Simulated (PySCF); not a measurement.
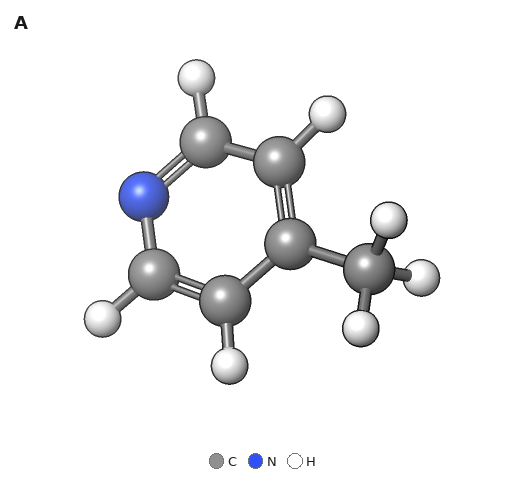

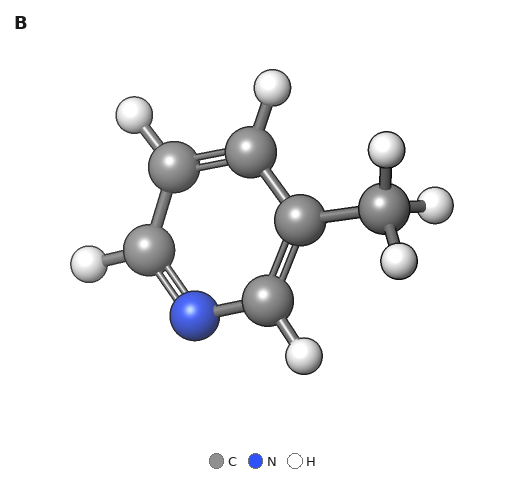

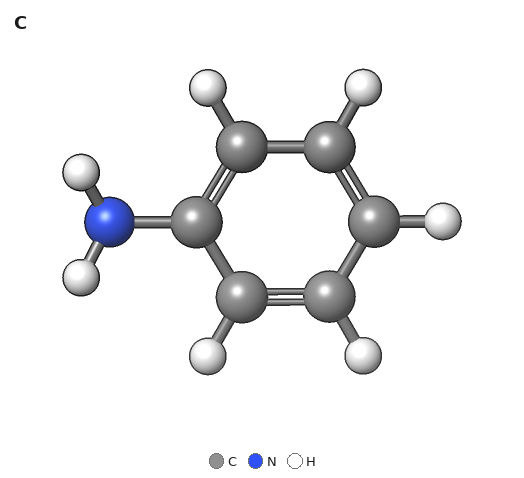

3 stationary structures of one formula. Geometries: PBE0-D3(BJ)/def2-SVP. Electronic energies: PBE0-D3(BJ)/def2-SVP (PySCF 2.14.0), without zero-point energy. No frequency run is at hand to confirm each as a minimum.

> Which structure is the most stable?

C is lowest; A lies 0.221 eV above it, B lies 0.245 eV above it. A is `Cc1ccncc1`, B is `Cc1cccnc1`, C is `Nc1ccccc1`.

Run times: 3 timed runs behind this (PBE0-D3(BJ)/def2-SVP geometry optimisation; inputs of 14 atoms) took 28 s to 3.6 min of wall time each, on one thread (processor not recorded).
